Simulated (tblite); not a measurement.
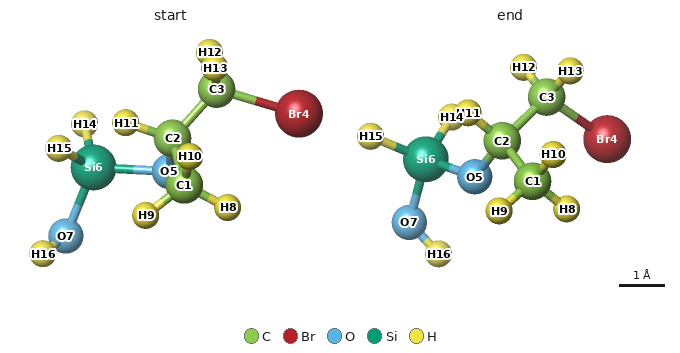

The structure of C$_{3}$H$_{9}$BrO$_{2}$Si before (left) and after (right) a relaxation, at one scale.

A ball-and-stick model, seen from a free direction.

Computed with GFN2-xTB geometry optimisation, gas phase in tblite. 

Question: What changed between the two?

Answer: The energy falls by 145.3 kJ/mol in 101 geometry steps. H16 moves most after the best rigid fit: 1.61 Å. Largest moves by element: H 1.61 Å, Br 1.34 Å, O 1.06 Å, C 0.54 Å, Si 0.25 Å. Near-neighbour distances that change, for instance: Si6–H11 2.187 → 2.956 Å, O5–Si6 1.738 → 1.628 Å, Si6–O7 1.714 → 1.612 Å, C2–C3 1.467 → 1.527 Å. Among the angles between lasting bonds that change: C2–O5–Si6 102.8° → 130.0°, Si6–O7–H16 108.9° → 120.1°, C2–C1–H10 103.1° → 110.6°. Among other motions, groups turn about Si6–O7 by about 135°, C2–O5 by about 55°, O5–Si6 by about 40°.

Timing: the GFN2-xTB geometry optimisation behind this (16 atoms in its input) took 0.65 s of wall time on one thread of Arm Neoverse V2, with a peak memory of 0.18 GiB. The host was shared with other jobs, which can slow a run.
